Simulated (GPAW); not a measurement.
Consider ZnS (zinc-blende (ZnS)1-x(CdS)x, x = 0, F-43m).

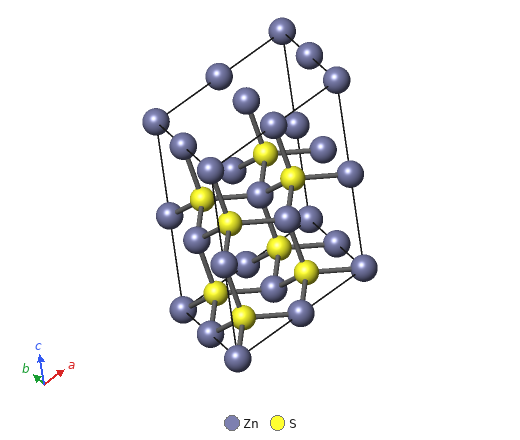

The structure (zinc blue, sulfur yellow). Bonds to atoms that aren't drawn are left out. Some periodic images of atoms are drawn too.

```xyz
16
Lattice="0.0000 5.4100 5.4100 5.4100 0.0000 5.4100 5.4100 5.4100 0.0000" Properties=species:S:1:pos:R:3 pbc="T T T"
Zn    0.0000    0.0000    0.0000
S     1.3525    1.3525    1.3525
Zn    2.7050    2.7050    0.0000
S     4.0575    4.0575    1.3525
Zn    2.7050    0.0000    2.7050
S     4.0575    1.3525    4.0575
Zn    5.4100    2.7050    2.7050
S     6.7625    4.0575    4.0575
Zn    0.0000    2.7050    2.7050
S     1.3525    4.0575    4.0575
Zn    2.7050    5.4100    2.7050
S     4.0575    6.7625    4.0575
Zn    2.7050    2.7050    5.4100
S     4.0575    4.0575    6.7625
Zn    5.4100    5.4100    5.4100
S     6.7625    6.7625    6.7625
```

Absorber: atom 2, with 4 Zn at 2.34 Å (tetrahedral). Method: GPAW, LDA, excited-electron core hole (neutral cell), 16-atom cell with 7.7 Å between holes, 4×4×4 k points, dipole transitions, Gaussian full width 0.9 eV up to 4 eV, rising linearly to 3.5 eV at 25 eV.

**Question.** Where do the maxima of the S K edge fall?

Main maxima up to 24 eV above the zero (height): 2.7 eV (1.94), 4.0 eV (1.88), 6.3 eV (1.78) and 14.8 eV (1.14). A K edge sees empty p states on the absorber. The total-energy difference is 2475.27 eV. One term is added: -16.82 eV, since the hole is spin-paired here and a spin-polarised one costs that much less in the free atom (computed apart). The photon energy is then 2458.45 eV. The functional leaves an error in such absolute values: in the free atom LDA prices this hole 9.1 eV below PBE (computed apart), and PBE is itself good to a few eV.

The S K spectrum (energy from the bottom of the conduction band, which holds the excited electron; intensity scaled to a mean of 1 over the first 20 eV):

```csv
E (eV),intensity
-2.0,0.00
-0.5,0.00
1.0,0.35
2.5,1.89
4.0,1.88
5.5,1.36
7.0,1.43
8.5,0.94
10.0,0.58
11.5,0.52
13.0,0.86
14.5,1.14
16.0,1.06
17.5,0.81
19.0,0.65
20.5,0.63
22.0,0.70
23.5,0.71
25.0,0.76
26.5,1.01
```

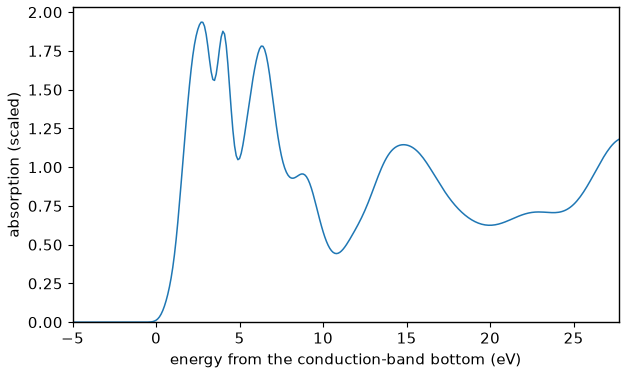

The S K edge.

The mesh is coarse (0.25 Å⁻¹ between points), so small maxima may be mesh ripples.

What the underlying runs cost (GPAW, LDA, ZnS, 16 atoms, cutoff 400 eV), all on 4 MPI ranks of Arm Neoverse N1, shared host:

| run | k-mesh | spectrum's k-mesh | empty bands | core hole | wall time |
| --- | --- | --- | --- | --- | --- |
| SCF | 4×4×4 | – | – | – | 2.9 min |
| core-level spectrum | 3×3×3 | 4×4×4 | 162 | XCH | 6 min |

[Banner, clock and machine lines of the logs are left out without a mark of their own.]

[Logs are printed without paths, hosts, clocks, repeated set-up lines and the standing remarks that a program may print on its own settings, such as how far it seeks lower states.]

[Hosts, paths, dates, database ids (printed as entryN), source tags and the programs' standing remarks are cut or masked in the printed files.]

[Lists of maxima count a maximum above −3 eV only where it reaches 4 % of the highest in the window and stands out from its surroundings by 2 % of it (1.5 % where it reaches 55 %); shoulders and weaker maxima are passed over, and of the rest the first, up to two pre-edge ones and the few strongest are named.]
